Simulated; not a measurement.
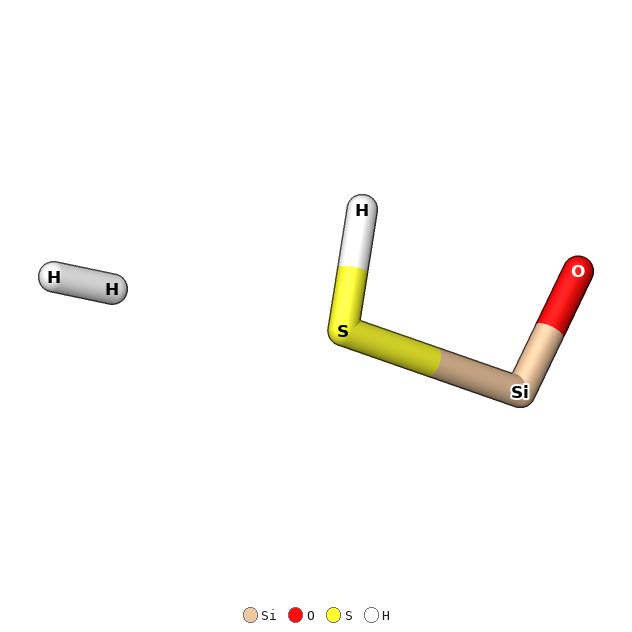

Simulated data, not a measurement (program: the program).

Every bond is drawn as one stick, whatever its order.

The species has charge −1 and is a spin singlet.

Describe the molecule.

Formula H3OSSi(-). Judged by distances it falls into 2 fragments: HOSSi, H2. All atoms lie on one plane. Coordination: 1 Si bent; 1 S bent.

Run time: the PBE0-D4/def2-TZVPD run behind this (6 atoms in its input) took 27 s of wall time on 2 threads of Arm Neoverse V2. The host was shared, and the program was a development build.
